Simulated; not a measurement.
# Single-point calculation, with input and output: C3H6Cl2 (charge +1)

C3H6Cl2, charge +1, multiplicity 2, computed with HF/3-21G, UHF.

The geometry was optimised with HF/3-21G.

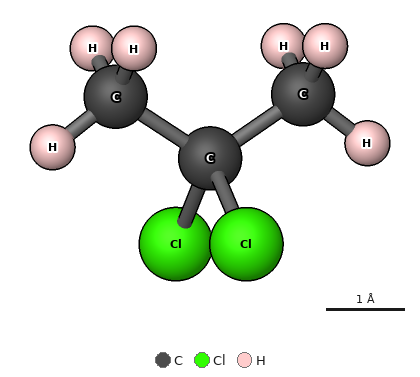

Fig. 1: The structure as given in the input (ball-and-stick view, seen at a tilt). Bond lengths as drawn: C–C 1.51 Å, C–Cl 1.87 Å and C–H 1.08 Å.

### Input file
```yaml
crystal:
  periodic: [false, false, false]
  atoms:
    - {symbol: C, position_ang: [-1.215472, -0.039874, 0.496141]}
    - {symbol: C, position_ang: [-0.057223, 0.235068, -0.438107]}
    - {symbol: C, position_ang: [1.287294, -0.255164, 0.053724]}
    - {symbol: Cl, position_ang: [-0.418357, -0.566390, -2.091048]}
    - {symbol: Cl, position_ang: [0.049662, 2.080966, -0.731710]}
    - {symbol: H, position_ang: [-1.030776, 0.444668, 1.446628]}
    - {symbol: H, position_ang: [-1.305257, -1.107941, 0.649413]}
    - {symbol: H, position_ang: [-2.138967, 0.336133, 0.081812]}
    - {symbol: H, position_ang: [1.520136, 0.225236, 0.995702]}
    - {symbol: H, position_ang: [2.063314, -0.025349, -0.661029]}
    - {symbol: H, position_ang: [1.245656, -1.327372, 0.198484]}
basis:
  gaussian:
    orbitals: 3-21G.json
total_charge: 1
magnetization:
  spin_polarized: true
  initial_magnetization: 1
hamiltonian:
  xc: hf
```

Run on 1 thread of Arm Neoverse V1, 24 GiB of memory available, shared host.

Command:
```bash
dft run molecule.yaml --threads 1 --pin off --max-ram 3480MiB --events-out events.jsonl --progress --plain --runs-dir runs
```

### Log
```
Functional definition: HF
  name "HF"
  exchange = exact_x
  correlation = 0
781 factors; integrals over basis functions are off by at most 8.6e-4 eV
mean field evaluation 1: about -28042.7302 eV, gradient 2.0e1 eV
mean field evaluation 2: about -28043.1880 eV, gradient 2.0e1 eV
mean field evaluation 4: about -28045.4836 eV, gradient 1.9e0 eV
mean field evaluation 8: about -28045.5845 eV, gradient 4.0e-1 eV
mean field evaluation 16: about -28045.5993 eV, gradient 1.2e-2 eV
mean field evaluation 32: about -28045.8404 eV, gradient 2.0e-2 eV
mean field evaluation 64: about -28045.8115 eV, gradient 7.3e-2 eV
mean field evaluation 96: about -28044.4210 eV, gradient 9.5e-1 eV
mean field evaluation 128: about -28045.7889 eV, gradient 1.9e-1 eV
mean field evaluation 160: about -28045.7905 eV, gradient 5.9e-4 eV
mean field evaluation 192: about -28044.6974 eV, gradient 4.6e-1 eV
mean field evaluation 224: about -28045.5993 eV, gradient 8.2e-3 eV
mean field -28045.84045016 eV, -1030.6656263900 hartree, gradient 2.9e-6 eV, S^2 0.759502; 8 other end points of the search recorded, 0 dependent functions left out
reference -28045.84045016 eV, -1030.6656263900 hartree; 29, 28 occupied and 36, 37 virtual orbitals, 781 factors
Total energy: -28045.84045016 eV, -1030.6656263900 hartree
```

### Summary

```tsv
quantity	value
outcome	converged
total energy	−1030.665626 hartree
basis functions	65
⟨S²⟩	0.760
SCF solution under orbital rotations	stable
wall time	6 s
peak memory	0.18 GiB
```
